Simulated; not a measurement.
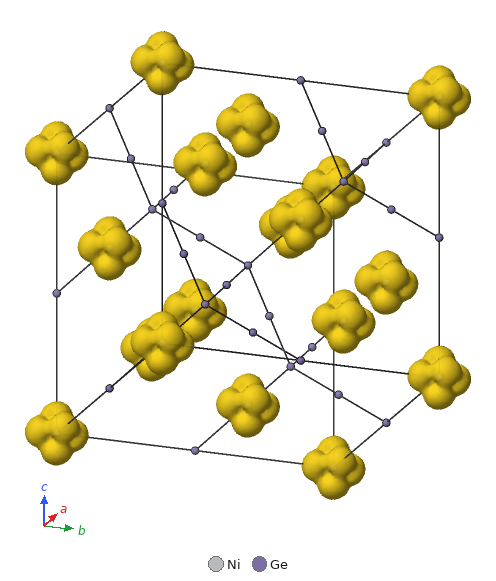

The picture shows: NiGe3. Isosurfaces of the spin density at +0.03 (yellow) and −0.03 e/Å³ (cyan), seen at an oblique angle. Sticks mark near contacts.

Space group Fd-3m; a structure generated by program, which may or may not match a known phase; the program warned that a lower state may break the symmetry and this state isn't the lowest known; spin-polarised.

These are results of DFT PBE, scalar-relativistic, plane waves, PAW, not measurements.

The density is the valence pseudo-density of a PAW calculation; it isn't the true density close to the nuclei.

**Where is the spin, and how is it ordered?**

The largest spin moments sit on Ni: +1.3 μB (×8) in one cell of 32 atoms: parallel moments (a ferromagnetic arrangement) in this solution. The cell of the calculation (8 atoms) carries 2.6 μB of net spin moment. Only one sign reaches the isovalue.

Run time: the PBE single point behind this (8 atoms in its input) needed 14 min of wall time on one thread of Arm Neoverse V1, with a peak memory of 2.1 GiB. The host was shared, so the time is rough. The program was a development build.
